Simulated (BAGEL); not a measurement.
# C2H3ClNSi (SMILES C[Si](Cl)C#N) at UHF/6-31G(d) (density fitting with qzvpp-jkfit, spherical functions)

What is the energy change on altering one bond length of C2H3ClNSi at UHF/6-31G* (density fitting with qzvpp-jkfit, spherical functions)? 

The results are computed with BAGEL 1.2.2.

3 further runs of the same task are left out: 2 that didn't finish, 1 set aside as unsound or not needed.

## (1) The system as given

C2H3ClNSi: 8 atoms, total charge 0, spin state doublet. As SMILES, `C[Si](Cl)C#N`. Geometry: relaxed at PBE0-D4/def2-TZVP.

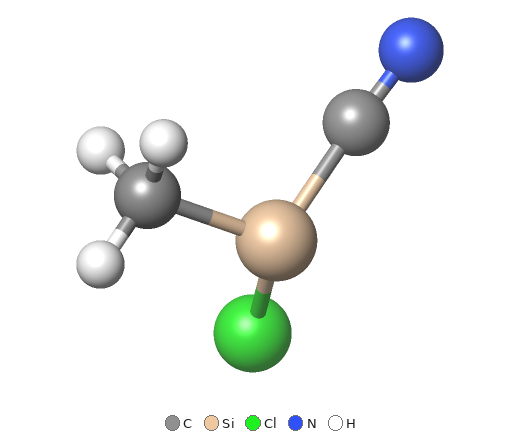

Viewed from a chosen angle; carbon grey, silicon light orange, chlorine green, nitrogen blue, hydrogen white.

## (2) The energy at UHF/6-31G(d) (density fitting with qzvpp-jkfit, spherical functions)

File hf.json:

```json
{ "bagel" : [

{
  "title" : "molecule",
  "basis" : "6-31gs.json",
  "df_basis" : "qzvpp-jkfit",
  "angstrom" : true,
  "geometry" : [
    { "atom" : "C", "xyz" : [   -0.710900,   -0.544800,    0.782600 ] },
    { "atom" : "Si", "xyz" : [    0.598800,    0.648200,    0.225400 ] },
    { "atom" : "Cl", "xyz" : [    2.483200,   -0.092800,    0.512800 ] },
    { "atom" : "C", "xyz" : [    0.405700,    0.989300,   -1.574400 ] },
    { "atom" : "N", "xyz" : [    0.241700,    1.298400,   -2.674300 ] },
    { "atom" : "H", "xyz" : [   -0.600600,   -1.491500,    0.246800 ] },
    { "atom" : "H", "xyz" : [   -0.626000,   -0.731800,    1.854000 ] },
    { "atom" : "H", "xyz" : [   -1.699700,   -0.132000,    0.571400 ] }
  ]
},
{
  "title" : "uhf",
  "nopen" : 1
},
{
  "title" : "print",
  "file" : "orbitals.molden",
  "orbitals" : true
}

]}
```

The basis set 6-31G* is read from a file made from the Basis Set Exchange's data (not shown).

The run is started by

```console
BAGEL_NUM_THREADS=1 BAGEL hf.json > hf.out
```

Standard output:

```text
* using 1 threads per process

  ===============================================================
  ===============================================================

  *** Geometry ***

  { "atom" : "C", "xyz" : [     -1.343406,     -1.029523,      1.478900 ] },
  { "atom" : "Si", "xyz" : [      1.131568,      1.224920,      0.425944 ] },
  { "atom" : "Cl", "xyz" : [      4.692568,     -0.175367,      0.969052 ] },
  { "atom" : "C", "xyz" : [      0.766662,      1.869506,     -2.975185 ] },
  { "atom" : "N", "xyz" : [      0.456747,      2.453620,     -5.053695 ] },
  { "atom" : "H", "xyz" : [     -1.134970,     -2.818527,      0.466384 ] },
  { "atom" : "H", "xyz" : [     -1.182969,     -1.382902,      3.503552 ] },
  { "atom" : "H", "xyz" : [     -3.211967,     -0.249444,      1.079790 ] },

  Number of auxiliary basis functions:      537

  Since a DF basis is specified, we compute 2- and 3-index integrals:
    o Being stored without compression. Storage requirement is 0.030 GB

  Number of basis functions:       84
  Number of electrons      :       53

    * METHOD: MOLECULE                             0.33

  *** Open-shell HF ***

  === Nuclear Repulsion ===
   238.5325876662

      * DIIS with orbital gradients will be used.

  === UHF iteration (6-31gs.json) ===
      0       -880.06905147          0.04060628           0.19
      1       -880.18244970          0.03873200           0.18
      2       -880.21063223          0.03578546           0.18
      3       -880.35333995          0.00215585           0.18
      4       -880.35483239          0.00076543           0.18
      5       -880.35517612          0.00020830           0.18
      6       -880.35526253          0.00008081           0.17
      7       -880.35531263          0.00004338           0.17
      8       -880.35534758          0.00003105           0.17
      9       -880.35538184          0.00002603           0.17
     10       -880.35543815          0.00002132           0.16
     11       -880.35549709          0.00001735           0.18
     12       -880.35554176          0.00001289           0.17
     13       -880.35559694          0.00000849           0.18
     14       -880.35562097          0.00000427           0.18
     15       -880.35563102          0.00000299           0.18
     16       -880.35563656          0.00000259           0.17
     17       -880.35564824          0.00000201           0.17
     18       -880.35565310          0.00000175           0.18
     19       -880.35565641          0.00000141           0.18
     20       -880.35565948          0.00000113           0.17
     21       -880.35566006          0.00000099           0.17
     22       -880.35566028          0.00000069           0.18
     23       -880.35566021          0.00000056           0.18
     24       -880.35566010          0.00000048           0.17
     25       -880.35566030          0.00000035           0.17
     26       -880.35566035          0.00000026           0.18
     27       -880.35566037          0.00000016           0.18
     28       -880.35566036          0.00000007           0.18
     29       -880.35566036          0.00000006           0.19
     30       -880.35566037          0.00000004           0.18
     31       -880.35566037          0.00000002           0.17
     32       -880.35566037          0.00000001           0.18
     33       -880.35566037          0.00000001           0.18
    * SCF iteration converged.

    * S^2 (UHF) is 0.7958

    * Permanent dipole moment:
           (    0.695546,     0.316038,    -1.300037) a.u.

    * METHOD: UHF                                  6.23

    * METHOD: PRINT                                0.02

  ===============================================================
```

Run time: 6.9 s. Hardware: 1 thread of Arm Neoverse V1, shared host.

## (3) The distorted shape at the same level

File input.json:

```json
{ "bagel" : [

{
  "title" : "molecule",
  "basis" : "6-31gs.json",
  "df_basis" : "qzvpp-jkfit",
  "angstrom" : "true",
  "geometry" : [
    { "atom" : "C", "xyz" : [   -0.562619,   -0.606704,    0.814272 ] },
    { "atom" : "Si", "xyz" : [    0.747081,    0.586296,    0.257072 ] },
    { "atom" : "Cl", "xyz" : [    2.631481,   -0.154704,    0.544472 ] },
    { "atom" : "C", "xyz" : [    0.553981,    0.927396,   -1.542728 ] },
    { "atom" : "N", "xyz" : [    0.389981,    1.236496,   -2.642628 ] },
    { "atom" : "H", "xyz" : [   -0.452319,   -1.553404,    0.278472 ] },
    { "atom" : "H", "xyz" : [   -0.477719,   -0.793704,    1.885672 ] },
    { "atom" : "H", "xyz" : [   -1.699700,   -0.132000,    0.571400 ] }
  ]
},
{
  "title" : "uhf",
  "nopen" : 1
},
{
  "title" : "print",
  "file" : "orbitals.molden",
  "orbitals" : "true"
}

]}
```

The basis set 6-31G* is read from a file made from the Basis Set Exchange's data (not shown).

The run is started by

```console
BAGEL_NUM_THREADS=1 BAGEL input.json > input.out
```

Standard output:

```text
* using 1 threads per process

  ===============================================================
  ===============================================================

  *** Geometry ***

  { "atom" : "C", "xyz" : [     -1.063196,     -1.146504,      1.538751 ] },
  { "atom" : "Si", "xyz" : [      1.411778,      1.107939,      0.485796 ] },
  { "atom" : "Cl", "xyz" : [      4.972778,     -0.292348,      1.028903 ] },
  { "atom" : "C", "xyz" : [      1.046872,      1.752524,     -2.915333 ] },
  { "atom" : "N", "xyz" : [      0.736957,      2.336639,     -4.993843 ] },
  { "atom" : "H", "xyz" : [     -0.854759,     -2.935508,      0.526236 ] },
  { "atom" : "H", "xyz" : [     -0.902758,     -1.499883,      3.563404 ] },
  { "atom" : "H", "xyz" : [     -3.211967,     -0.249444,      1.079790 ] },

  Number of auxiliary basis functions:      537

  Since a DF basis is specified, we compute 2- and 3-index integrals:
    o Being stored without compression. Storage requirement is 0.030 GB

  Number of basis functions:       84
  Number of electrons      :       53

    * METHOD: MOLECULE                             0.32

  *** Open-shell HF ***

  === Nuclear Repulsion ===
   237.8759749889

      * DIIS with orbital gradients will be used.

  === UHF iteration (6-31gs.json) ===
      0       -880.05636009          0.04030552           0.18
      1       -880.16844197          0.03863482           0.18
      2       -880.19661073          0.03571616           0.17
      3       -880.33890231          0.00216202           0.17
      4       -880.34043494          0.00077268           0.18
      5       -880.34079102          0.00021399           0.18
      6       -880.34088008          0.00008360           0.17
      7       -880.34092995          0.00004507           0.18
      8       -880.34096436          0.00003139           0.18
      9       -880.34099792          0.00002603           0.17
     10       -880.34105031          0.00002150           0.18
     11       -880.34110490          0.00001768           0.17
     12       -880.34115056          0.00001324           0.17
     13       -880.34120779          0.00000875           0.17
     14       -880.34123404          0.00000457           0.17
     15       -880.34124565          0.00000305           0.18
     16       -880.34125064          0.00000261           0.17
     17       -880.34126204          0.00000201           0.18
     18       -880.34126728          0.00000174           0.17
     19       -880.34127055          0.00000137           0.18
     20       -880.34127388          0.00000101           0.17
     21       -880.34127436          0.00000084           0.17
     22       -880.34127445          0.00000063           0.17
     23       -880.34127438          0.00000054           0.18
     24       -880.34127431          0.00000048           0.17
     25       -880.34127445          0.00000038           0.17
     26       -880.34127450          0.00000028           0.18
     27       -880.34127451          0.00000018           0.17
     28       -880.34127450          0.00000009           0.17
     29       -880.34127451          0.00000007           0.17
     30       -880.34127451          0.00000006           0.18
     31       -880.34127452          0.00000003           0.17
     32       -880.34127452          0.00000002           0.18
     33       -880.34127452          0.00000001           0.18
     34       -880.34127452          0.00000001           0.18
    * SCF iteration converged.

    * S^2 (UHF) is 0.7956

    * Permanent dipole moment:
           (    0.662973,     0.326943,    -1.304587) a.u.

    * METHOD: UHF                                  6.32

    * METHOD: PRINT                                0.02

  ===============================================================
```

Run time: 6.9 s. Hardware: 1 thread of Arm Neoverse V1, shared host.

## (4) Outcome

Level: UHF/6-31G* (density fitting with qzvpp-jkfit, spherical functions).

| quantity | value |
| --- | --- |
| first shape: total energy | -880.35566 Eh |
| first shape: dipole moment | 3.83 D |
| first shape: ⟨S²⟩ | 0.796 |
| distorted shape: total energy | -880.34127 Eh |
| distorted shape: dipole moment | 3.81 D |
| distorted shape: ⟨S²⟩ | 0.796 |
| energy change with the C1–H8 bond stretched from 1.092 to 1.256 Å | 0.391 eV |

With the C1–H8 bond stretched from 1.092 to 1.256 Å the energy rises by 0.39 eV (9.0 kcal/mol). The first shape isn't relaxed at this level, so the change isn't measured from a minimum.
